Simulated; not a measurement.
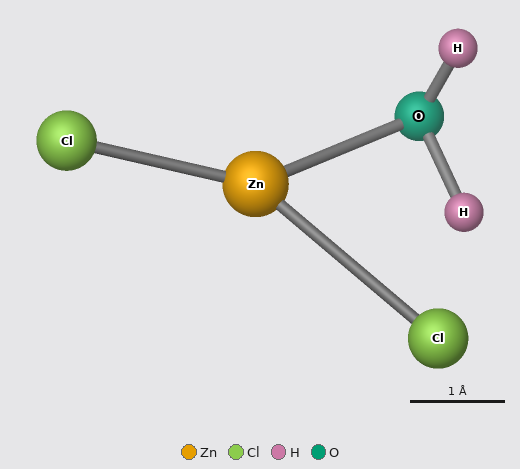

**Figure 1.** The starting structure (ball-and-stick view, seen at a tilt). Sticks mark near contacts.

Geometry relaxation, with input and output: ZnH₂Cl₂O

- system: ZnH₂Cl₂O
- method: RHF/def2-SVP

The input holds or restrains some coordinates.

## Input
```yaml
crystal:
  periodic: [false, false, false]
  atoms:
    - { symbol: Zn, position_ang: [-0.472029, -0.665373, -0.64944] }
    - { symbol: Cl, position_ang: [2.095746, -0.242626, -0.375184] }
    - { symbol: Cl, position_ang: [-1.923361, -1.955685, -1.477234] }
    - { symbol: H, position_ang: [0.945254, 0.850616, 0.374108] }
    - { symbol: O, position_ang: [-0.271398, 1.134713, 0.593754] }
    - { symbol: H, position_ang: [-0.374312, 0.878355, 1.533997] }
basis:
  gaussian: { orbitals: def2-SVP }
hamiltonian:
  xc: hf
output:
  forces: true
relax:
  f_tol: 0.02
  max_steps: 120
  constraints:
    - { distance: [0, 4] }
    - { distance: [1, 3] }
    - { distance: [0, 1] }
    - { distance: [3, 4] }
  escape_saddle: false
```

Run on 1 thread of Arm Neoverse V2, 24 GiB of memory available, shared host.

Command:
```bash
dft run input.yaml --threads 1 --pin off --max-ram 2560MiB --backend cpu --events-out ev --progress --plain --runs-dir out
```

## Log
```
The last accepted step is kept in [file] (removed where the run ends without a failure and the disk answers)
Engine: dft, aarch64-unknown-linux-gnu
Functional definition: HF
  exchange = exact_x
  correlation = 0
911 factors; integrals over basis functions are off by at most 3.5e-4 eV
mean field evaluation 1: about -75435.6996 eV, gradient 3.4e1 eV
mean field evaluation 2: about -75435.8618 eV, gradient 3.4e1 eV
mean field evaluation 4: about -75438.3820 eV, gradient 2.8e0 eV
mean field evaluation 8: about -75438.4112 eV, gradient 1.9e-1 eV
mean field -75438.41143179 eV, -2772.3104861264 hartree, gradient 1.2e-5 eV, S^2 0.000000; 0 other end points of the search recorded, 0 dependent functions left out
the calculation of the forces begins
reference -75438.41143179 eV, -2772.3104861264 hartree; 37, 37 occupied and 54, 54 virtual orbitals, 911 factors
relax step   1: F+E_penalty+E_count = -75438.41143179 eV  Δ(F+E_penalty+E_count) = +0.000e0 eV  max|allowed force component| = 1.661e0 eV/Å  Δτ_max = 0.0000 Å  (40 SCF iters, accepted)
  distance Zn 0 - O 4 held at 2.196837 Å   reaction = +1.3122e0 eV/Å
  distance Cl 1 - H 3 held at 1.755064 Å   reaction = +1.5846e-1 eV/Å
  distance Zn 0 - Cl 1 held at 2.616754 Å   reaction = +1.5216e0 eV/Å
  distance H 3 - O 4 held at 1.268542 Å   reaction = +3.7163e0 eV/Å
these checks for a lower state are left out or cut short: starts, cluster_reference, orbital_swaps, neighbouring_geometries, increment
911 factors; integrals over basis functions are off by at most 3.1e-4 eV
mean field evaluation 16: about -75438.2161 eV, gradient 1.0e-1 eV
mean field -75438.46643063 eV, -2772.3125072967 hartree, gradient 1.2e-5 eV, S^2 0.000000; 0 other end points of the search recorded, 0 dependent functions left out
the calculation of the forces begins
reference -75438.46643063 eV, -2772.3125072967 hartree; 37, 37 occupied and 54, 54 virtual orbitals, 911 factors
relax step   2: F+E_penalty+E_count = -75438.46643063 eV  Δ(F+E_penalty+E_count) = -5.500e-2 eV  max|allowed force component| = 9.664e-1 eV/Å  Δτ_max = 0.0906 Å  (37 SCF iters, accepted)
  distance Zn 0 - O 4 held at 2.196837 Å   reaction = +1.1320e0 eV/Å
  distance Cl 1 - H 3 held at 1.755064 Å   reaction = +1.6321e-1 eV/Å
  distance Zn 0 - Cl 1 held at 2.616754 Å   reaction = +1.4042e0 eV/Å
  distance H 3 - O 4 held at 1.268542 Å   reaction = +3.8321e0 eV/Å
these checks for a lower state are left out or cut short: starts, cluster_reference, orbital_swaps, neighbouring_geometries, increment
911 factors; integrals over basis functions are off by at most 3.0e-4 eV
mean field evaluation 32: about -75438.4834 eV, gradient 1.2e-5 eV
mean field -75438.48338308 eV, -2772.3131302875 hartree, gradient 1.2e-5 eV, S^2 0.000000; 0 other end points of the search recorded, 0 dependent functions left out
the calculation of the forces begins
reference -75438.48338308 eV, -2772.3131302875 hartree; 37, 37 occupied and 54, 54 virtual orbitals, 911 factors
relax step   3: F+E_penalty+E_count = -75438.48338308 eV  Δ(F+E_penalty+E_count) = -1.695e-2 eV  max|allowed force component| = 3.951e-1 eV/Å  Δτ_max = 0.0379 Å  (37 SCF iters, accepted)
  distance Zn 0 - O 4 held at 2.196837 Å   reaction = +1.2664e0 eV/Å
  distance Cl 1 - H 3 held at 1.755064 Å   reaction = +2.1293e-1 eV/Å
  distance Zn 0 - Cl 1 held at 2.616754 Å   reaction = +1.3547e0 eV/Å
  distance H 3 - O 4 held at 1.268542 Å   reaction = +3.8938e0 eV/Å
these checks for a lower state are left out or cut short: starts, cluster_reference, orbital_swaps, neighbouring_geometries, increment
911 factors; integrals over basis functions are off by at most 2.9e-4 eV
mean field -75438.48844223 eV, -2772.3133162080 hartree, gradient 1.2e-5 eV, S^2 0.000000; 0 other end points of the search recorded, 0 dependent functions left out
the calculation of the forces begins
reference -75438.48844223 eV, -2772.3133162080 hartree; 37, 37 occupied and 54, 54 virtual orbitals, 911 factors
relax step   4: F+E_penalty+E_count = -75438.48844223 eV  Δ(F+E_penalty+E_count) = -5.059e-3 eV  max|allowed force component| = 7.382e-2 eV/Å  Δτ_max = 0.0667 Å  (37 SCF iters, accepted)
  distance Zn 0 - O 4 held at 2.196837 Å   reaction = +1.4383e0 eV/Å
  distance Cl 1 - H 3 held at 1.755064 Å   reaction = +2.1111e-1 eV/Å
  distance Zn 0 - Cl 1 held at 2.616754 Å   reaction = +1.3715e0 eV/Å
  distance H 3 - O 4 held at 1.268542 Å   reaction = +3.8748e0 eV/Å
these checks for a lower state are left out or cut short: starts, cluster_reference, orbital_swaps, neighbouring_geometries, increment
911 factors; integrals over basis functions are off by at most 2.9e-4 eV
mean field -75438.49042272 eV, -2772.3133889897 hartree, gradient 1.2e-5 eV, S^2 0.000000; 0 other end points of the search recorded, 0 dependent functions left out
the calculation of the forces begins
reference -75438.49042272 eV, -2772.3133889897 hartree; 37, 37 occupied and 54, 54 virtual orbitals, 911 factors
relax step   5: F+E_penalty+E_count = -75438.49042272 eV  Δ(F+E_penalty+E_count) = -1.980e-3 eV  max|allowed force component| = 3.433e-2 eV/Å  Δτ_max = 0.0322 Å  (37 SCF iters, accepted)
  distance Zn 0 - O 4 held at 2.196837 Å   reaction = +1.4118e0 eV/Å
  distance Cl 1 - H 3 held at 1.755064 Å   reaction = +2.1376e-1 eV/Å
  distance Zn 0 - Cl 1 held at 2.616754 Å   reaction = +1.3621e0 eV/Å
  distance H 3 - O 4 held at 1.268542 Å   reaction = +3.9098e0 eV/Å
these checks for a lower state are left out or cut short: starts, cluster_reference, orbital_swaps, neighbouring_geometries, increment
911 factors; integrals over basis functions are off by at most 2.9e-4 eV
mean field -75438.49066991 eV, -2772.3133980738 hartree, gradient 1.2e-5 eV, S^2 0.000000; 0 other end points of the search recorded, 0 dependent functions left out
the calculation of the forces begins
reference -75438.49066991 eV, -2772.3133980738 hartree; 37, 37 occupied and 54, 54 virtual orbitals, 911 factors
relax step   6: F+E_penalty+E_count = -75438.49066991 eV  Δ(F+E_penalty+E_count) = -2.472e-4 eV  max|allowed force component| = 3.315e-3 eV/Å  Δτ_max = 0.0118 Å  (37 SCF iters, accepted)
  distance Zn 0 - O 4 held at 2.196837 Å   reaction = +1.4245e0 eV/Å
  distance Cl 1 - H 3 held at 1.755064 Å   reaction = +2.1487e-1 eV/Å
  distance Zn 0 - Cl 1 held at 2.616754 Å   reaction = +1.3597e0 eV/Å
  distance H 3 - O 4 held at 1.268542 Å   reaction = +3.9031e0 eV/Å
911 factors; integrals over basis functions are off by at most 2.9e-4 eV
mean field evaluation 64: about -75438.4907 eV, gradient 1.4e-2 eV
```

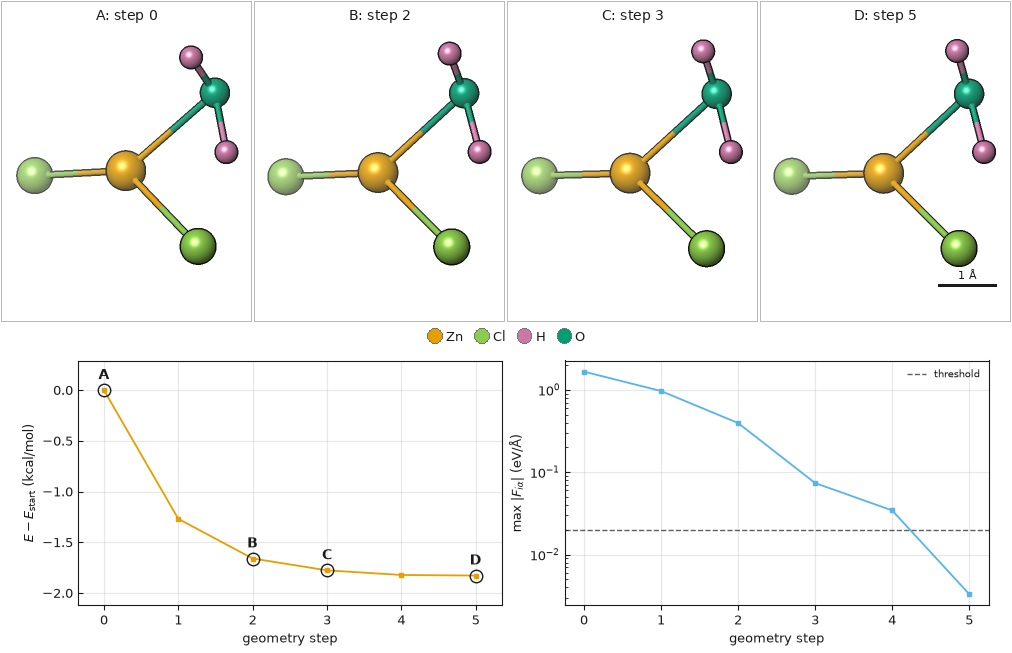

**Figure 2.** Frames of the restrained relaxation (ball-and-stick view, seen at a tilt) above the curves, on which the letters mark them (the first geometry is step 0 here and step 1 in the log).

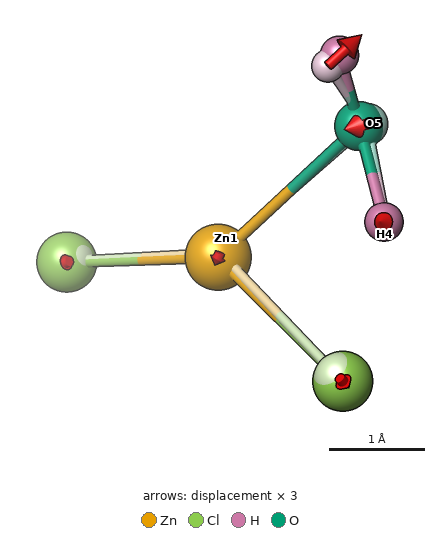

**Figure 3.** Start (faint) and end (solid) with the displacements as red arrows, magnified 3 times (ball-and-stick view, seen at a tilt). The two geometries are laid on each other by the best rigid fit. Over 5 geometry steps the energy falls by 1.83 kcal/mol. The largest force component goes from 1.7 to 0.0033 eV/Å. The largest move after the best rigid fit is that of H6, 0.17 Å. By element the largest moves are H 0.17 Å, O 0.10 Å, Cl 0.07 Å, Zn 0.05 Å. Among the contacts that change: O5–H6 0.980 → 0.948 Å, Zn1–Cl3 2.111 → 2.136 Å. Among the angles that change: Zn1–O5–H6 108.6° → 124.7°, H4–O5–H6 102.0° → 109.9°, Zn1–O5–H4 78.8° → 81.8°. (Atoms are counted from 1 in the order of the input.)

```
mean field -75438.49066991 eV, -2772.3133980738 hartree, gradient 1.2e-5 eV, S^2 0.000000; 1 other end points of the search recorded, 0 dependent functions left out
the calculation of the forces begins
reference -75438.49066991 eV, -2772.3133980738 hartree; 37, 37 occupied and 54, 54 virtual orbitals, 911 factors
Total energy: -75438.49066991 eV, -2772.3133980738 hartree
Atom 0 at    -0.458236    -0.697969    -0.688285 Å, force     1.467117     1.380972     0.988121 eV/Å
Atom 1 at     2.101789    -0.217897    -0.436884 Å, force    -1.466535    -0.122137    -0.023711 eV/Å
Atom 2 at    -1.954344    -1.983343    -1.509086 Å, force    -0.001748    -0.002336     0.000610 eV/Å
Atom 3 at     0.985034     0.820353     0.432107 Å, force    -3.653825     0.556037     0.521224 eV/Å
Atom 4 at    -0.247228     1.042295     0.635744 Å, force     3.655744    -1.810862    -1.482929 eV/Å
Atom 5 at    -0.427115     1.036561     1.566406 Å, force    -0.000753    -0.001674    -0.003315 eV/Å
Dipole moment:    -0.186239     0.245975     0.506281 e Å
```

## Trajectory as extended XYZ (Å, eV, eV/Å), 6 frames, from step=1 to step=6
```
6
Properties=species:S:1:pos:R:3:forces:R:3 step=1 energy=-75438.41143
Zn   -0.4720   -0.6654   -0.6494    1.6705   1.5664   0.8675
Cl    2.0957   -0.2426   -0.3752   -1.5247  -0.0715  -0.0026
Cl   -1.9234   -1.9557   -1.4772   -0.2891  -0.2549  -0.1392
H     0.9453    0.8506    0.3741   -3.4295   0.8931   0.4791
O    -0.2714    1.1347    0.5938    3.5383  -2.8370   0.2750
H    -0.3743    0.8784    1.5340    0.0344   0.7039  -1.4798
6
Properties=species:S:1:pos:R:3:forces:R:3 step=2 energy=-75438.46643
Zn   -0.4789   -0.6840   -0.6853    1.5328   1.3819   1.0176
Cl    2.0811   -0.2398   -0.3749   -1.3679  -0.0935  -0.1247
Cl   -1.9465   -1.9899   -1.5128   -0.0548  -0.0357  -0.0268
H     0.9663    0.8781    0.3917   -3.7114   0.3899   0.4878
O    -0.2671    1.0754    0.6131    3.6812  -1.8342  -0.3875
H    -0.3550    0.9600    1.5682   -0.0799   0.1917  -0.9664
6
Properties=species:S:1:pos:R:3:forces:R:3 step=3 energy=-75438.48338
Zn   -0.4686   -0.6869   -0.6838    1.4407   1.3200   0.9723
Cl    2.0925   -0.2332   -0.3970   -1.4434  -0.0914  -0.0835
Cl   -1.9485   -1.9875   -1.5133    0.0116   0.0178   0.0096
H     0.9661    0.8513    0.4000   -3.6467   0.5092   0.5631
O    -0.2639    1.0661    0.6244    3.6986  -1.8293  -1.0664
H    -0.3777    0.9903    1.5697   -0.0608   0.0736  -0.3951
6
Properties=species:S:1:pos:R:3:forces:R:3 step=4 energy=-75438.48844
Zn   -0.4494   -0.7102   -0.6688    1.4593   1.4428   0.9059
Cl    2.1091   -0.2113   -0.4396   -1.4913  -0.1470   0.0172
Cl   -1.9582   -1.9672   -1.5057   -0.0144  -0.0328   0.0006
H     0.9825    0.8167    0.4289   -3.6127   0.6435   0.4999
O    -0.2481    1.0517    0.6278    3.6265  -1.9452  -1.3838
H    -0.4359    1.0205    1.5574    0.0326   0.0387  -0.0398
6
Properties=species:S:1:pos:R:3:forces:R:3 step=5 energy=-75438.49042
Zn   -0.4575   -0.7045   -0.6843    1.4598   1.3853   0.9858
Cl    2.1017   -0.2171   -0.4382   -1.4713  -0.1264  -0.0232
Cl   -1.9543   -1.9823   -1.5157   -0.0002  -0.0041   0.0031
H     0.9826    0.8198    0.4293   -3.6560   0.5470   0.5459
O    -0.2496    1.0373    0.6382    3.6712  -1.7857  -1.4773
H    -0.4229    1.0468    1.5705   -0.0035  -0.0160  -0.0343
6
Properties=species:S:1:pos:R:3:forces:R:3 step=6 energy=-75438.49067
Zn   -0.4582   -0.6980   -0.6883    1.4671   1.3810   0.9881
Cl    2.1018   -0.2179   -0.4369   -1.4665  -0.1221  -0.0237
Cl   -1.9543   -1.9833   -1.5091   -0.0017  -0.0023   0.0006
H     0.9850    0.8204    0.4321   -3.6538   0.5560   0.5212
O    -0.2472    1.0423    0.6357    3.6557  -1.8109  -1.4829
H    -0.4271    1.0366    1.5664   -0.0008  -0.0017  -0.0033
```

## Results in brief

```json
{"quantity": "outcome", "value": "converged under the restraints of the input"}
{"quantity": "total energy", "value": "−75438.4907 eV"}
{"quantity": "mean-field energy", "value": "−75438.4907 eV"}
{"quantity": "largest force (length of the vector) at the end, held atoms and coordinates included", "value": "4.341 eV/Å"}
{"quantity": "wall time", "value": "12 s"}
{"quantity": "peak memory", "value": "0.18 GiB"}
```
